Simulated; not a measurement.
# Si4H2O9: geometry relaxation (part 2 of 3)

Continued. System: Si4H2O9. Method: RKS PBE-D4/def2-SVP. The geometry: GFN2-xTB start.

Geometry of the input (Å):
```
Si -1.4778  -0.8195  0.6055
Si -0.9862  2.1003  1.2006
Si 0.4413  0.9335  -1.0867
Si 1.2087  -1.6697  -0.4248
O  2.3207  -0.8517  -1.2574
O  1.4720  -2.5567  0.8883
O  -2.3256  -1.9961  0.2337
O  0.4487  1.8251  0.1800
O  -1.2797  0.3814  1.5492
O  -2.1158  2.6696  0.3746
O  1.1139  -3.2641  -0.3807
O  1.9553  0.4613  -1.5631
O  -0.0811  -0.6895  -0.4978
H  -0.2799  2.4124  2.4189
H  -0.4144  1.0636  -2.2400
```

## Trajectory as extended XYZ, continued
```
15
Properties=species:S:1:pos:R:3:forces:R:3 step=8 energy=-49912.21380
Si   -1.5011   -0.7001    0.7747   -0.3242   0.7790  -0.7664
Si   -0.8767    1.9019    1.1642    0.6553  -0.5121   0.5642
Si    0.4592    1.0692   -1.0521   -0.3278  -0.0912  -0.2140
Si    1.1446   -1.7189   -0.4991   -0.2417   0.2050   0.0915
O     2.3890   -0.7973   -1.1220    0.0494   0.1265   0.0551
O     1.1719   -2.6632    0.8601    0.0736  -0.0512  -0.1189
O    -2.3139   -1.9799    0.5290   -0.1113   0.1319   0.1304
O     0.6889    1.8399    0.3742   -0.1050   0.2591   0.1630
O    -0.9120    0.2962    1.9168    0.1900   0.3231   0.4067
O    -1.9517    1.7182   -0.0181    0.2402  -1.0581  -0.1512
O     0.9637   -3.3510   -0.6478   -0.0469   0.0328   0.0623
O     1.8696    0.4077   -1.7927   -0.1024  -0.0157   0.0568
O    -0.1433   -0.5729   -0.5428    0.1563  -0.1287   0.0091
H    -0.7543    2.9002    2.2743   -0.1880  -0.0694  -0.2763
H    -0.2339    1.6497   -2.2188    0.0824   0.0691  -0.0125
15
Properties=species:S:1:pos:R:3:forces:R:3 step=9 energy=-49912.71581
Si   -1.5530   -0.6108    0.7406   -0.3404   1.0481  -0.7230
Si   -0.8328    1.8508    1.1899    0.7121  -0.3758   0.6481
Si    0.4332    1.0746   -1.0544   -0.1398  -0.2743  -0.0863
Si    1.1355   -1.7048   -0.4887   -0.2156   0.0366   0.1436
O     2.3848   -0.7774   -1.1021   -0.0399   0.1536   0.0514
O     1.1801   -2.6682    0.8555    0.1099  -0.0114  -0.0368
O    -2.3306   -1.9215    0.5186   -0.1361   0.3262   0.1869
O     0.7029    1.8615    0.3714   -0.2331   0.2261  -0.0028
O    -0.8689    0.2876    1.9527    0.0514   0.0721   0.2319
O    -1.8898    1.5333   -0.0226    0.3247  -1.4464   0.0670
O     0.9554   -3.3390   -0.6466   -0.0408   0.0599  -0.0393
O     1.8430    0.4083   -1.7934   -0.0345   0.0269   0.0223
O    -0.1498   -0.5670   -0.5376    0.2121   0.0787  -0.0891
H    -0.7844    2.9083    2.2478   -0.2463  -0.0475  -0.3269
H    -0.2257    1.6644   -2.2311    0.0163   0.1270  -0.0469
15
Properties=species:S:1:pos:R:3:forces:R:3 step=10 energy=-49913.20769
Si   -1.5683   -0.5615    0.7401   -0.4711   1.2757  -1.1216
Si   -0.7917    1.8025    1.2119    0.8531  -0.3189   0.7844
Si    0.4268    1.0781   -1.0605   -0.2188  -0.4036  -0.1184
Si    1.1271   -1.6921   -0.4812   -0.2817   0.1046   0.1175
O     2.3774   -0.7564   -1.0829    0.0345   0.1277   0.0221
O     1.1792   -2.6671    0.8534    0.1107  -0.0184  -0.0511
O    -2.3890   -1.8431    0.5129   -0.1044   0.2245   0.2361
O     0.7154    1.8775    0.3614   -0.3171   0.2565   0.0741
O    -0.8229    0.2590    1.9856    0.1720   0.2387   0.3754
O    -1.8175    1.3531   -0.0073    0.0010  -1.3738   0.0910
O     0.9447   -3.3239   -0.6550   -0.0308   0.0314  -0.0211
O     1.8316    0.4105   -1.8027   -0.0004   0.0302   0.0420
O    -0.1539   -0.5532   -0.5374    0.4576  -0.1844  -0.1245
H    -0.8439    2.9242    2.1991   -0.2143  -0.1037  -0.3122
H    -0.2150    1.6924   -2.2374    0.0098   0.1136   0.0063
15
Properties=species:S:1:pos:R:3:forces:R:3 step=11 energy=-49913.64412
Si   -1.6073   -0.4570    0.6920   -0.4685  -0.6128  -0.2347
Si   -0.7359    1.7550    1.2576    0.6326   0.0087   0.6147
Si    0.4043    1.0541   -1.0681    0.2835  -0.2875  -0.1804
Si    1.1289   -1.6890   -0.4705    0.0424  -0.0770   0.0607
O     2.3797   -0.7398   -1.0655    0.0209   0.0733   0.0210
O     1.1981   -2.6768    0.8503    0.1288  -0.0432  -0.0107
O    -2.4406   -1.7377    0.5006   -0.0499   0.2565   0.2437
O     0.7010    1.9062    0.3382   -0.4135   0.0710  -0.1125
O    -0.7764    0.2446    2.0107    0.1490  -0.0627   0.3051
O    -1.7767    1.1688    0.0416   -0.2936   0.6519  -0.3503
O     0.9420   -3.3175   -0.6612   -0.0069  -0.0101  -0.0335
O     1.8269    0.4155   -1.7991    0.0298   0.0522   0.0378
O    -0.1348   -0.5659   -0.5448    0.2301   0.0222  -0.1702
H    -0.8951    2.9311    2.1571   -0.1986  -0.0804  -0.2616
H    -0.2139    1.7083   -2.2389   -0.0863   0.0377   0.0710
15
Properties=species:S:1:pos:R:3:forces:R:3 step=12 energy=-49913.70165
Si   -1.6655   -0.4260    0.6554   -0.0096  -0.1629  -0.3078
Si   -0.6647    1.6961    1.3018    0.4139   0.3132  -0.5246
Si    0.3923    1.0250   -1.0935   -0.0849   0.4254   0.1333
Si    1.1473   -1.6700   -0.4367    0.1275  -0.0400  -0.0310
O     2.3885   -0.7039   -1.0361   -0.0117  -0.0319   0.0750
O     1.2631   -2.6513    0.8838    0.0789  -0.0474   0.0065
O    -2.6080   -1.6290    0.4933   -0.0182   0.1258   0.1531
O     0.6880    1.9298    0.2901    0.0397  -0.1305   0.1260
O    -0.6773    0.1511    1.9517   -0.3247  -0.0599   0.2764
O    -1.7314    1.2260    0.0299   -0.3563  -0.1390   0.3839
O     0.9817   -3.3036   -0.6188   -0.0064   0.0162  -0.0154
O     1.8237    0.4181   -1.8117    0.0927  -0.0749   0.0028
O    -0.1406   -0.5770   -0.5457    0.1094  -0.3045  -0.3244
H    -0.9363    2.8426    2.1817   -0.0078   0.1119   0.0889
H    -0.2605    1.6721   -2.2451   -0.0425  -0.0014  -0.0426
15
Properties=species:S:1:pos:R:3:forces:R:3 step=13 energy=-49913.74827
Si   -1.6814   -0.4219    0.6618    0.0065   0.2443   0.2398
Si   -0.6706    1.7207    1.2969   -0.1546  -0.1261  -0.0513
Si    0.3988    1.0150   -1.0831    0.0884  -0.0097  -0.0609
Si    1.1811   -1.6947   -0.4628   -0.1121   0.1243   0.0021
O     2.4115   -0.7024   -1.0298    0.0379   0.0415   0.0258
O     1.3116   -2.7009    0.8371    0.0678  -0.0411   0.0191
O    -2.6603   -1.5949    0.5340   -0.0075  -0.1253   0.0076
O     0.7010    1.8918    0.3084   -0.0124  -0.0394   0.0973
O    -0.7650    0.1947    2.0099    0.0403  -0.0640  -0.2148
O    -1.7765    1.2278    0.0667    0.1174  -0.0234  -0.1141
O     1.0360   -3.3250   -0.6782   -0.0265  -0.0196  -0.0234
O     1.8384    0.4175   -1.8019    0.0624   0.0053  -0.0265
O    -0.1248   -0.6097   -0.5653   -0.1249   0.0163   0.0740
H    -0.9338    2.9099    2.1302    0.0467   0.0344   0.0346
H    -0.2660    1.6722   -2.2240   -0.0293  -0.0178  -0.0093
15
Properties=species:S:1:pos:R:3:forces:R:3 step=14 energy=-49913.75770
Si   -1.6883   -0.4215    0.6734   -0.1058  -0.0374  -0.0542
Si   -0.6771    1.7195    1.2858   -0.0966  -0.0074   0.0106
Si    0.4043    1.0197   -1.0846    0.0266  -0.1113  -0.0280
Si    1.1748   -1.6887   -0.4606   -0.0987   0.0523   0.0282
O     2.4128   -0.6944   -1.0160    0.0143  -0.0164   0.0569
O     1.3068   -2.7067    0.8327    0.0623  -0.0015  -0.0433
O    -2.6579   -1.6079    0.5553    0.0925   0.0627   0.0263
O     0.6999    1.8904    0.3135    0.0613  -0.0053  -0.0364
O    -0.7581    0.1929    1.9951    0.0208  -0.0196   0.0216
O    -1.7725    1.2212    0.0487    0.0284   0.0250   0.0412
O     1.0278   -3.3194   -0.6872   -0.0124   0.0373  -0.0039
O     1.8486    0.4227   -1.7970   -0.0189   0.0165   0.0014
O    -0.1319   -0.6054   -0.5623    0.0286   0.0093  -0.0275
H    -0.9229    2.9068    2.1303   -0.0010   0.0027   0.0045
H    -0.2662    1.6707   -2.2268   -0.0014  -0.0070   0.0025
15
Properties=species:S:1:pos:R:3:forces:R:3 step=15 energy=-49913.76149
Si   -1.7181   -0.4053    0.7011    0.1987   0.1580   0.0409
Si   -0.6923    1.7355    1.2724    0.1629   0.1041   0.0561
Si    0.4194    0.9981   -1.1000    0.0622   0.1429  -0.0318
Si    1.1682   -1.6808   -0.4481    0.0429   0.0604  -0.1447
O     2.4343   -0.6646   -0.9027   -0.0534  -0.0660   0.0649
O     1.3392   -2.7842    0.7599    0.0046  -0.0929   0.0430
O    -2.6500   -1.6193    0.6182   -0.0713  -0.0722  -0.0346
O     0.6858    1.8984    0.2858   -0.1997  -0.0366  -0.0080
O    -0.7478    0.2108    1.9966   -0.0582   0.0420  -0.0383
O    -1.8110    1.2291    0.0698   -0.1115  -0.0690   0.0022
O     1.0022   -3.2898   -0.7914    0.0146   0.0168   0.0735
O     1.8949    0.4166   -1.7536   -0.0917  -0.0044  -0.0574
O    -0.1376   -0.6045   -0.5559   -0.0115   0.0664  -0.0678
H    -0.9187    2.9407    2.1127    0.0112  -0.1378  -0.0865
H    -0.2683    1.6193   -2.2647    0.1001  -0.1117   0.1885
15
Properties=species:S:1:pos:R:3:forces:R:3 step=16 energy=-49913.76752
Si   -1.7057   -0.4058    0.6936    0.0045  -0.0022   0.0284
Si   -0.6889    1.7346    1.2744   -0.0050   0.0483   0.0304
Si    0.4202    1.0031   -1.0958    0.0597   0.0783  -0.0406
Si    1.1660   -1.6805   -0.4521   -0.0128  -0.1118   0.0090
O     2.4283   -0.6712   -0.9186    0.0196  -0.0011   0.0306
O     1.3298   -2.7725    0.7742   -0.0036   0.0146  -0.0754
O    -2.6378   -1.6218    0.6029    0.0061   0.0114  -0.0135
O     0.6831    1.9011    0.2886   -0.0534  -0.0010  -0.0156
O    -0.7462    0.2110    1.9947    0.0039  -0.0054   0.0055
O    -1.8110    1.2280    0.0705   -0.0354  -0.0040   0.0149
O     0.9998   -3.2942   -0.7729    0.0093   0.0359   0.0632
O     1.8852    0.4147   -1.7618   -0.0144  -0.0034  -0.0459
O    -0.1369   -0.5994   -0.5610   -0.0117   0.0138  -0.0224
H    -0.9204    2.9311    2.1149    0.0051  -0.0418  -0.0283
H    -0.2654    1.6217   -2.2515    0.0281  -0.0315   0.0595
15
Properties=species:S:1:pos:R:3:forces:R:3 step=17 energy=-49913.77092
Si   -1.7071   -0.4071    0.6940   -0.0089   0.0492   0.0120
Si   -0.6905    1.7318    1.2735   -0.0785   0.0143   0.0201
Si    0.4327    1.0054   -1.1068   -0.0168   0.0384  -0.1010
Si    1.1589   -1.6760   -0.4495   -0.0507  -0.0346   0.0063
O     2.4280   -0.6649   -0.8935    0.0385   0.0190  -0.0118
O     1.3205   -2.7670    0.7766   -0.0036   0.0032  -0.0257
O    -2.6276   -1.6314    0.6027   -0.0066  -0.0132  -0.0142
O     0.6696    1.9078    0.2744    0.0169   0.0250  -0.0054
O    -0.7294    0.2022    1.9835    0.0393  -0.0071   0.0470
O    -1.8359    1.2303    0.0913   -0.0165  -0.0120   0.0254
O     0.9917   -3.2888   -0.7676    0.0059  -0.0105   0.0222
O     1.8949    0.4079   -1.7639    0.0441  -0.0113  -0.0169
O    -0.1411   -0.5922   -0.5776   -0.0051   0.0201  -0.0022
H    -0.9059    2.9230    2.1260    0.0041  -0.0434  -0.0315
H    -0.2588    1.6190   -2.2630    0.0379  -0.0372   0.0758
15
Properties=species:S:1:pos:R:3:forces:R:3 step=18 energy=-49913.77535
Si   -1.7121   -0.4091    0.7071   -0.1138  -0.0073   0.0467
Si   -0.7040    1.7265    1.2673   -0.0996  -0.0761  -0.0461
Si    0.4811    1.0123   -1.1483   -0.1089  -0.0401  -0.0824
Si    1.1304   -1.6594   -0.4439   -0.0237   0.1145   0.0130
O     2.4360   -0.6480   -0.8027   -0.1007   0.0267  -0.1464
O     1.2825   -2.7639    0.7701   -0.0250   0.0142   0.0541
O    -2.5826   -1.6727    0.6188    0.0724   0.0864  -0.0128
O     0.6206    1.9404    0.2209    0.0100  -0.0006  -0.0051
O    -0.6651    0.1815    1.9548    0.0149   0.0444  -0.0566
O    -1.9310    1.2327    0.1694    0.1342  -0.0563   0.1258
O     0.9484   -3.2685   -0.7709    0.0203  -0.0378  -0.0664
O     1.9490    0.3901   -1.7595    0.0995  -0.0485   0.1568
O    -0.1534   -0.5608   -0.6300    0.0746   0.0045   0.0321
H    -0.8719    2.9003    2.1522   -0.0044  -0.0194  -0.0336
H    -0.2280    1.5987   -2.3055    0.0498  -0.0046   0.0210
15
Properties=species:S:1:pos:R:3:forces:R:3 step=19 energy=-49913.76848 accepted=F
Si   -1.7113   -0.4281    0.7621    0.4368   0.4205  -0.0147
Si   -0.7155    1.7100    1.2670    0.2461   0.2767  -0.0168
Si    0.4755    1.0227   -1.1830    0.4234  -0.1433   0.2041
Si    1.1015   -1.6486   -0.4551    0.0050   0.0086   0.0269
O     2.4275   -0.6746   -0.7985    0.0848   0.2556  -0.1734
O     1.1663   -2.7386    0.7760    0.0037  -0.0931   0.0375
O    -2.5292   -1.7091    0.6741   -0.3818  -0.5670  -0.0281
O     0.5625    1.9708    0.1779   -0.0856   0.0153  -0.0568
O    -0.5915    0.1671    1.9378   -0.0753  -0.0821   0.1304
O    -1.9678    1.1945    0.2336   -0.2559   0.0359  -0.0629
O     0.9378   -3.2577   -0.7877   -0.0091  -0.0492   0.0105
O     1.9982    0.4316   -1.7020   -0.0490  -0.1980   0.1300
O    -0.1552   -0.5380   -0.6572   -0.1562   0.1232  -0.1758
H    -0.8794    2.8861    2.1483   -0.0181  -0.0380   0.0173
H    -0.1192    1.6120   -2.3932   -0.1690   0.0348  -0.0283
15
Properties=species:S:1:pos:R:3:forces:R:3 step=20 energy=-49913.78546
Si   -1.7137   -0.4165    0.7384   -0.0864  -0.1415   0.0283
Si   -0.7108    1.7217    1.2644    0.0541   0.0625   0.0131
Si    0.4878    1.0144   -1.1680    0.0775  -0.0096  -0.0118
Si    1.1148   -1.6517   -0.4489   -0.0028  -0.0138   0.0174
O     2.4371   -0.6619   -0.7947   -0.0440   0.0880  -0.1123
O     1.2193   -2.7565    0.7695   -0.0166  -0.0098   0.0107
O    -2.5546   -1.7006    0.6494    0.0881   0.1291  -0.0025
O     0.5869    1.9588    0.1918   -0.0334   0.0201   0.0214
O    -0.6263    0.1769    1.9470    0.0037  -0.0132   0.0120
O    -1.9615    1.2153    0.2148   -0.0634  -0.0058  -0.0263
O     0.9406   -3.2606   -0.7876    0.0145   0.0100  -0.0057
O     1.9844    0.4096   -1.7257    0.0516  -0.0937   0.0926
O    -0.1536   -0.5446   -0.6497   -0.0128  -0.0050  -0.0255
H    -0.8747    2.8960    2.1487   -0.0021  -0.0233  -0.0118
H    -0.1757    1.5997   -2.3494   -0.0279   0.0061   0.0002
15
Properties=species:S:1:pos:R:3:forces:R:3 step=21 energy=-49913.78786
Si   -1.7151   -0.4204    0.7486   -0.0336  -0.0892   0.0291
Si   -0.7136    1.7177    1.2623    0.0584   0.0752   0.0246
Si    0.4977    1.0167   -1.1809    0.0546  -0.0090  -0.0168
Si    1.1046   -1.6459   -0.4485   -0.0131   0.0016   0.0204
O     2.4359   -0.6625   -0.7793   -0.0320   0.0895  -0.1079
O     1.1909   -2.7485    0.7729   -0.0126  -0.0202   0.0148
O    -2.5379   -1.7142    0.6580    0.0375   0.0606  -0.0040
O     0.5670    1.9688    0.1740   -0.0273   0.0247   0.0109
O    -0.6014    0.1692    1.9348   -0.0170  -0.0105   0.0116
O    -1.9877    1.2101    0.2431   -0.0443  -0.0056  -0.0168
O     0.9336   -3.2549   -0.7874    0.0125   0.0003  -0.0069
O     2.0023    0.4130   -1.7143    0.0494  -0.0993   0.0903
O    -0.1574   -0.5354   -0.6672    0.0008  -0.0012  -0.0422
H    -0.8647    2.8875    2.1545   -0.0073  -0.0234  -0.0084
H    -0.1542    1.5988   -2.3705   -0.0260   0.0065   0.0010
15
Properties=species:S:1:pos:R:3:forces:R:3 step=22 energy=-49913.78898
Si   -1.7161   -0.4374    0.7940   -0.0243  -0.0499   0.0513
Si   -0.7225    1.7086    1.2576    0.0679   0.0094  -0.0622
Si    0.5327    1.0261   -1.2302    0.0162   0.0545   0.0800
Si    1.0687   -1.6277   -0.4509   -0.0240  -0.0183   0.0792
O     2.4340   -0.6710   -0.7348   -0.0321   0.0469  -0.0393
O     1.0750   -2.7233    0.7844    0.0066   0.0316  -0.1300
O    -2.4778   -1.7675    0.6980    0.0254   0.0626  -0.0046
O     0.4937    2.0093    0.1089   -0.0910  -0.0927  -0.0611
O    -0.5189    0.1482    1.9014   -0.1150   0.0722  -0.1292
O    -2.0755    1.1870    0.3469    0.1617  -0.0554   0.0837
O     0.9143   -3.2379   -0.7922    0.0020   0.0115   0.0538
O     2.0728    0.4271   -1.6675   -0.0940  -0.0388   0.0898
O    -0.1675   -0.5038   -0.7391    0.0851  -0.0090  -0.0329
H    -0.8409    2.8620    2.1755   -0.0039  -0.0217  -0.0060
H    -0.0720    1.6001   -2.4519    0.0195  -0.0030   0.0274
15
Properties=species:S:1:pos:R:3:forces:R:3 step=23 energy=-49913.72963 accepted=F
Si   -1.7594   -0.4508    0.8539   -0.0063   0.2554  -0.3701
Si   -0.6865    1.6895    1.2612   -0.3089   0.1670  -0.2613
Si    0.5242    1.0393   -1.2579   -0.0442  -0.5082  -0.4274
Si    1.0598   -1.6043   -0.4334    0.0760  -0.0473  -0.4659
O     2.4271   -0.6397   -0.6845    0.0005  -0.0306   0.0781
O     1.0643   -2.7171    0.7732    0.0034   0.0118   0.6636
O    -2.5178   -1.7753    0.7109   -0.0297  -0.0334   0.0898
O     0.4432    2.0230    0.0601    0.2607   0.1972   0.3424
O    -0.5121    0.1252    1.8777    0.4091  -0.3080   0.4411
O    -2.0437    1.1683    0.3682   -0.4496   0.0001   0.0230
O     0.9229   -3.2296   -0.7572   -0.0049   0.0629  -0.3809
O     2.0666    0.4304   -1.6355    0.3515   0.2148  -0.1491
O    -0.1500   -0.5092   -0.8330   -0.3355   0.0668   0.3383
H    -0.7982    2.8318    2.1935    0.0400  -0.0538   0.0246
H    -0.0406    1.6186   -2.4971    0.0377   0.0056   0.0538
15
Properties=species:S:1:pos:R:3:forces:R:3 step=24 energy=-49913.79231
Si   -1.7260   -0.4376    0.8031    0.0332   0.0234   0.0193
Si   -0.7162    1.7059    1.2539   -0.0135   0.0319   0.0195
Si    0.5307    1.0243   -1.2337   -0.0313  -0.0058  -0.0555
Si    1.0681   -1.6239   -0.4482    0.0164   0.0040  -0.0014
O     2.4323   -0.6627   -0.7221   -0.0096   0.0158  -0.0121
O     1.0773   -2.7241    0.7793    0.0047   0.0038   0.0178
O    -2.4892   -1.7639    0.7029   -0.0272  -0.0361  -0.0041
O     0.4821    2.0093    0.0977    0.0191   0.0117   0.0076
O    -0.5176    0.1449    1.8930   -0.0091  -0.0029  -0.0118
O    -2.0723    1.1844    0.3545    0.0022   0.0020  -0.0036
O     0.9188   -3.2347   -0.7905   -0.0015  -0.0162  -0.0210
O     2.0711    0.4299   -1.6575    0.0287  -0.0200   0.0182
O    -0.1645   -0.5065   -0.7518   -0.0233   0.0089   0.0122
H    -0.8294    2.8547    2.1776   -0.0011  -0.0175  -0.0032
H    -0.0653    1.6001   -2.4581    0.0122  -0.0032   0.0180
15
Properties=species:S:1:pos:R:3:forces:R:3 step=25 energy=-49913.79248
Si   -1.7255   -0.4353    0.8008   -0.0028  -0.0171   0.0000
Si   -0.7168    1.7094    1.2546   -0.0050   0.0078  -0.0035
Si    0.5270    1.0230   -1.2296    0.0093  -0.0041  -0.0020
Si    1.0726   -1.6275   -0.4495   -0.0104  -0.0043   0.0021
O     2.4334   -0.6646   -0.7296   -0.0013   0.0096  -0.0041
O     1.0879   -2.7294    0.7768    0.0022   0.0048  -0.0022
O    -2.4951   -1.7594    0.7033    0.0044   0.0143  -0.0017
O     0.4902    2.0072    0.1046    0.0035  -0.0069  -0.0078
O    -0.5273    0.1496    1.8986    0.0138  -0.0012   0.0118
O    -2.0640    1.1869    0.3428   -0.0152   0.0045  -0.0085
O     0.9227   -3.2381   -0.7944   -0.0008   0.0047  -0.0032
O     2.0669    0.4285   -1.6608   -0.0061  -0.0036   0.0097
O    -0.1642   -0.5096   -0.7424    0.0058   0.0017   0.0006
H    -0.8364    2.8587    2.1761    0.0018  -0.0068  -0.0013
H    -0.0715    1.6006   -2.4512    0.0007  -0.0034   0.0101
```

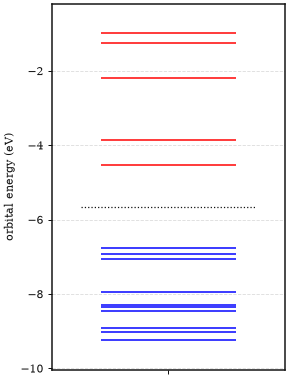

*Orbital energies near the frontier; the dotted line parts filled from empty levels, and levels within 0.02 eV of each other stand side by side.*

Highest filled −6.78 eV, lowest empty −4.54 eV, 2.24 eV apart.

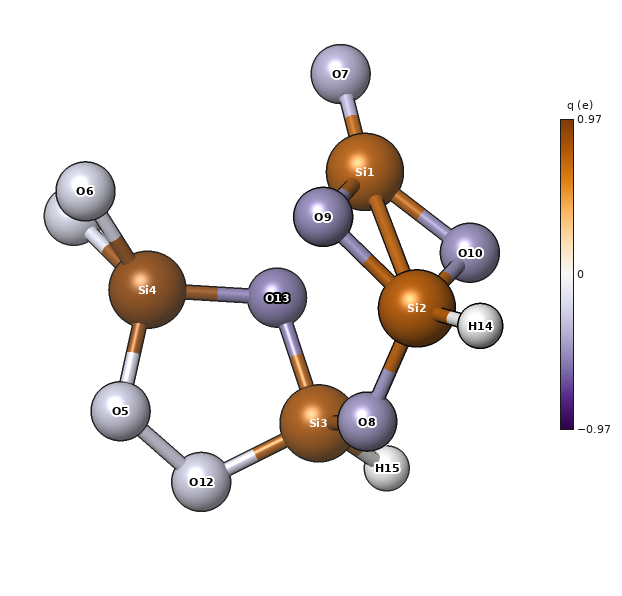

*Mulliken charges, as the colour of each atom (ball-and-stick view, seen at a tilt; atoms are numbered from 1 in the order of the input).*

By element: Si +0.76 to +0.92, O −0.57 to −0.20 and H −0.01 e.

Time and hardware: the PBE-D4/def2-SVP relaxation behind this (15 atoms in its input) took 2.8 min of wall time on 6 threads of Intel Xeon at 2.5 GHz. Launch command: `dft run in.yaml --threads 6 --pin off --events-out ev --progress --plain --max-ram 7833MiB`. The host was shared with other jobs. The program was a development build.
